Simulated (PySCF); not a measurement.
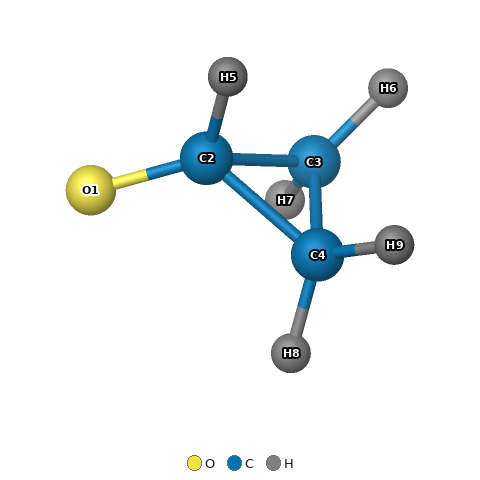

Geometry used (C₃H₅O⁻, SMILES [O-]C1CC1).

Kohn-Sham orbital energies near the frontier, ωB97X-D/def2-SVPD (IEF-PCM benzene) with PySCF, at a PBE0-D3(BJ)/def2-SVP geometry (no frequency check); empty levels in grey, levels within 0.03 eV side by side.

Where do the frontier orbitals lie?

HOMO at −4.21 eV, LUMO at 4.50 eV, 8.71 eV apart.

List the levels with the atoms that carry most of them (a dash for levels above zero or within 0.03 eV of another, where shares mean little).

```csv
orbital,energy (eV),Löwdin shares
LUMO+1,4.96,–
LUMO,4.50,–
HOMO,−4.21,"O1 54 %, C2 14 %, C3/C4 13 % each"
HOMO−1,−4.91,"O1 62 %, C2 14 %, H5 9 %"
HOMO−2,−8.11,"C3/C4 28 % each, O1 19 %"
```

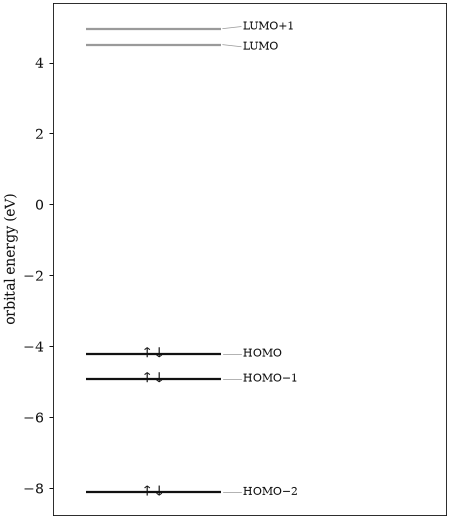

Note: empty levels above zero depend strongly on the basis.

The TDDFT wB97X-D/def2-SVPD run behind this (9 atoms in its input) needed 13 s of wall time on one thread (processor not recorded).
